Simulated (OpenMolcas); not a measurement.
**C2H4OS (thioacetic acid), step by step**

We compute a single-point energy (HF/ANO-RCC-MB), then the vertical excitations (CASSCF(6,6)/ANO-RCC-VDZ), then the excited states (CASPT2(6,6)/ANO-RCC-VDZ) of C2H4OS (thioacetic acid). 

Program for the calculation: OpenMolcas 26.06.

**1. The structure to begin with**

C2H4OS has 8 atoms, charge 0, and is taken as a singlet. SMILES: `CC(=O)S`. The coordinates come from a PBE0-D4/def2-TZVP relaxation. This is one conformer, not always the lowest.

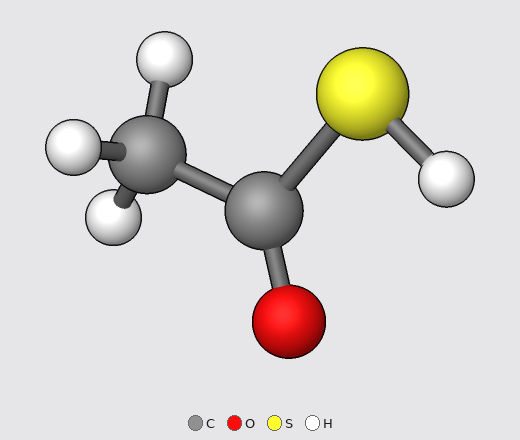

Viewed from a chosen angle; carbon grey, oxygen red, sulfur yellow, hydrogen white.

**2. A single-point energy at HF/ANO-RCC-MB (DKH2) (run 1)**

step1.inp reads:

```
* C2H4OS Hartree-Fock
&GATEWAY
Coord
8
bohr
C      0.01770673     1.99402011    -0.00351489
C      0.52653439    -0.77854827    -0.33569095
O      2.18286044    -1.62686522    -1.62115825
S     -1.66394165    -2.72254733     1.35599188
H      1.75355246     3.04427320    -0.34963713
H     -0.72595719     2.42003997     1.87071548
H     -1.39456119     2.56830788    -1.39837843
H     -0.69621290    -4.89871814     0.48167229
Basis=ANO-RCC-MB
Group=NoSym
&SEWARD
&SCF
PrOrbitals=0
```

Launch:

```bash
$ export MOLCAS_MEM=1860
$ pymolcas step1.inp > step1.log
```

The program printed:

```text
--- Start Module: gateway ---
[...]
--- Stop Module: gateway /rc=_RC_ALL_IS_WELL_ ---
--- Start Module: seward ---
[...]
      Basis functions           28
--- Stop Module: seward /rc=_RC_ALL_IS_WELL_ ---
[...]
--- Start Module: scf ---
[...]
       Convergence after  12 Iterations
[...]
::    Total SCF energy                               -551.3734178941
[...]
      Total spin, S                                     0.0000000000
[...]
      Total electronic charge=   40.000000
      Total            charge=   -0.000000
[...]
      Dipole Moment (debye):
      Origin of the operator (angstrom)=   -0.0893   -0.6637    0.0972
                   X= -9.2441E-01               Y=  1.0755E+00               Z=  5.4243E-01           Total=  1.5184E+00
      Quadrupole Moment (debye*angstrom):
[...]
--- Stop Module: scf /rc=_RC_ALL_IS_WELL_ ---
[...]
```

Wall time 2.8 s (1 thread of Arm Neoverse V1, shared host); peak memory 0.38 GiB.

**3. The vertical excitations at CASSCF(6,6)/ANO-RCC-VDZ (DKH2, 3 states averaged) (run 2)**

step2.input reads:

```
&GATEWAY
  Coord
  8
  bohr
  C      0.01770673     1.99402011    -0.00351489
  C      0.52653439    -0.77854827    -0.33569095
  O      2.18286044    -1.62686522    -1.62115825
  S     -1.66394165    -2.72254733     1.35599188
  H      1.75355246     3.04427320    -0.34963713
  H     -0.72595719     2.42003997     1.87071548
  H     -1.39456119     2.56830788    -1.39837843
  H     -0.69621290    -4.89871814     0.48167229
  Basis=ANO-RCC-MB
  Group=NoSym

&SEWARD

&RASSCF
  FileOrb=$CurrDir/step1.ScfOrb
  Spin=1
  Nactel=6 0 0
  Inactive=17
  Ras2=6
  CIRoot=3 3 1
  OrbListing=Nothing
>>> COPY $Project.RunFile RUNFIL1
>>> COPY $Project.RasOrb INPORB

&GATEWAY
  Coord
  8
  bohr
  C      0.01770673     1.99402011    -0.00351489
  C      0.52653439    -0.77854827    -0.33569095
  O      2.18286044    -1.62686522    -1.62115825
  S     -1.66394165    -2.72254733     1.35599188
  H      1.75355246     3.04427320    -0.34963713
  H     -0.72595719     2.42003997     1.87071548
  H     -1.39456119     2.56830788    -1.39837843
  H     -0.69621290    -4.89871814     0.48167229
  Basis=ANO-RCC-VDZ
  Group=NoSym

&SEWARD
>>> COPY $Project.RunFile RUNFIL2

&EXPBAS

&RASSCF
  FileOrb=$Project.ExpOrb
  Spin=1
  Nactel=6 0 0
  Inactive=17
  Ras2=6
  CIRoot=3 3 1
  OrbListing=Nothing
```

Launch:

```bash
$ export MOLCAS_MEM=1860
$ pymolcas step2.input > step2.log
```

The program printed:

```text
[...]
      Basis functions           28
[...]
      Number of active orbitals                  6
[...]
      Spin quantum number                      0.0
[...]
      Active orbitals                            6
[...]
      Number of CSFs                           175
[...]
      Number of root(s) required                 3
[...]
      Convergence after 18 iterations
[...]
      Natural orbitals and occupation numbers for root  1
      sym 1:   1.972397   1.983351   1.983838   0.016013   0.017129   0.027272
      Natural orbitals and occupation numbers for root  2
      sym 1:   1.972387   0.998330   1.997173   1.001867   0.002623   0.027620
      Natural orbitals and occupation numbers for root  3
      sym 1:   1.971216   1.758265   1.186392   0.815361   0.241077   0.027689
      ************************************************************************************************************************
      *                                                    Final results                                                     *
[...]
::    RASSCF root number  1 Total energy:   -551.38946386
::    RASSCF root number  2 Total energy:   -551.23564657
::    RASSCF root number  3 Total energy:   -551.15882684
[...]
      Basis functions           48
[...]
      Convergence after 16 iterations
[...]
      Natural orbitals and occupation numbers for root  1
      sym 1:   1.970599   1.979337   1.983372   0.016183   0.020694   0.029814
      Natural orbitals and occupation numbers for root  2
      sym 1:   1.970723   0.998267   1.997077   1.001913   0.002589   0.029433
[...]
::    RASSCF root number  1 Total energy:   -551.57643308
::    RASSCF root number  2 Total energy:   -551.41197532
::    RASSCF root number  3 Total energy:   -551.34961264
[...]
      Total electronic charge=   40.000000
      Total            charge=   -0.000000
[...]
```

Wall time 9 s (1 thread of Arm Neoverse V1, shared host); peak memory 0.38 GiB.

The roots found:

```
excited state  energy (eV)
            1        4.475
            2        6.172
```

**4. The excited states at CASPT2(6,6)/ANO-RCC-VDZ (DKH2, ipea shift 0.25 Eh, pt2 variant MS, 3 states averaged) (run 3)**

step3.input reads:

```
&gateway
 coord
 8
 bohr
 C      0.01770673     1.99402011    -0.00351489
 C      0.52653439    -0.77854827    -0.33569095
 O      2.18286044    -1.62686522    -1.62115825
 S     -1.66394165    -2.72254733     1.35599188
 H      1.75355246     3.04427320    -0.34963713
 H     -0.72595719     2.42003997     1.87071548
 H     -1.39456119     2.56830788    -1.39837843
 H     -0.69621290    -4.89871814     0.48167229
 basis
 ANO-RCC-VDZ
 group
 NoSym

&seward

&rasscf
 fileorb
 $CurrDir/step2.RasOrb
 spin
 1
 nactel
 6 0 0
 inactive
 17
 ras2
 6
 ciroot
 3 3 1
 orblisting
 Nothing

&caspt2
 multistate
 all
 imaginary
 0.2

&rassi
 nrofjobiphs
 1 all
 iphnames
 JOBMIX
 ejob
```

Launch:

```bash
$ export MOLCAS_MEM=1860
$ pymolcas step3.input > step3.log
```

The program printed:

```text
--- Start Module: gateway ---
[...]
      Basis functions           48
[...]
      Number of active orbitals                  6
[...]
      Spin quantum number                      0.0
[...]
      Active orbitals                            6
[...]
      Number of CSFs                           175
[...]
      Number of root(s) required                 3
[...]
      Convergence after  4 iterations
[...]
      printout of CI-coefficients larger than  0.05 for root  1
      energy=    -551.576433
      conf/sym  111111     Coeff  Weight
             1  222000  -0.98071 0.96179
             2  22ud00   0.06938 0.00481
            18  2udud0  -0.06114 0.00374
            31  202020   0.05676 0.00322
            46  022002   0.10650 0.01134
            47  2uudd0  -0.08271 0.00684
[...]
      Natural orbitals and occupation numbers for root  1
      sym 1:   1.970600   1.979336   1.983372   0.016183   0.020695   0.029814
      Natural orbitals and occupation numbers for root  2
      sym 1:   1.970723   0.998268   1.997077   1.001912   0.002589   0.029432
      Natural orbitals and occupation numbers for root  3
      sym 1:   1.969906   1.837604   1.186662   0.814205   0.162836   0.028786
      ************************************************************************************************************************
      *                                                    Final results                                                     *
[...]
::    RASSCF root number  1 Total energy:   -551.57643304
::    RASSCF root number  2 Total energy:   -551.41197687
[...]
::    MS-CASPT2 Root  3     Total energy:   -551.69575867
[...]
--- Start Module: rassi ---
[...]
::    RASSI State    1     Total energy:    -551.91483162747568
::    RASSI State    2     Total energy:    -551.74776814620532
::    RASSI State    3     Total energy:    -551.69575867204412
[...]
```

Wall time 5.4 s (1 thread of Arm Neoverse V1, shared host); peak memory 0.38 GiB.

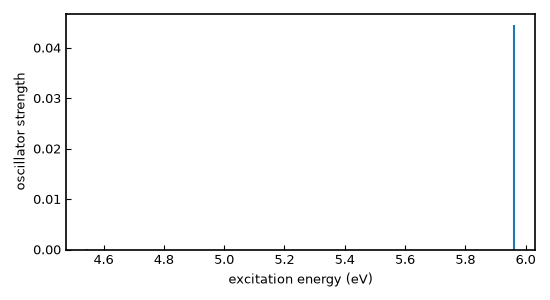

Vertical excitations as sticks.

The roots found:

```
excited state  energy (eV)  strength
            1        4.546    0.0000
            2        5.961    0.0446
```

**5. Outcome**

| quantity | value |
| --- | --- |
| run 1, HF/ANO-RCC-MB: total energy | -551.37342 Eh |
| run 1, HF/ANO-RCC-MB: dipole moment | 1.52 D |
| run 1, HF/ANO-RCC-MB: HOMO energy | -11.70 eV |
| run 1, HF/ANO-RCC-MB: LUMO energy | 3.42 eV |
| run 1, HF/ANO-RCC-MB: HOMO–LUMO gap | 15.12 eV |
| run 2, CASSCF(6,6)/ANO-RCC-VDZ: energy of the lowest of 3 roots | -551.57643 Eh |
| run 2, CASSCF(6,6)/ANO-RCC-VDZ: dipole moment (CASSCF density) | 2.50 D |
| run 2, CASSCF(6,6)/ANO-RCC-VDZ: lowest excitation energy within this active space | 4.48 eV |
| run 3, CASPT2(6,6)/ANO-RCC-VDZ: energy of the lowest of 3 roots | -551.91483 Eh |
| run 3, CASPT2(6,6)/ANO-RCC-VDZ: dipole moment (CASSCF density) | 2.50 D |
| run 3, CASPT2(6,6)/ANO-RCC-VDZ: lowest excitation energy within this active space | 4.55 eV |

**Reading.** Mulliken charges (run 1, HF/ANO-RCC-MB) run from -0.51 on C1 to +0.25 on C2; they depend strongly on the basis. The orbitals (run 2, CASSCF(6,6)/ANO-RCC-VDZ) are averaged over several states, so each root lies above its own optimum (it can stand above Hartree-Fock), and forces and dipoles share that bias. The orbitals (run 3, CASPT2(6,6)/ANO-RCC-VDZ) are averaged over several states, so each root lies above its own optimum (it can stand above Hartree-Fock), and forces and dipoles share that bias. The brightest of the 2 transitions from the ground state lies at 5.96 eV (208 nm, f = 0.045); the lowest, at 4.55 eV, has f = 0.000.
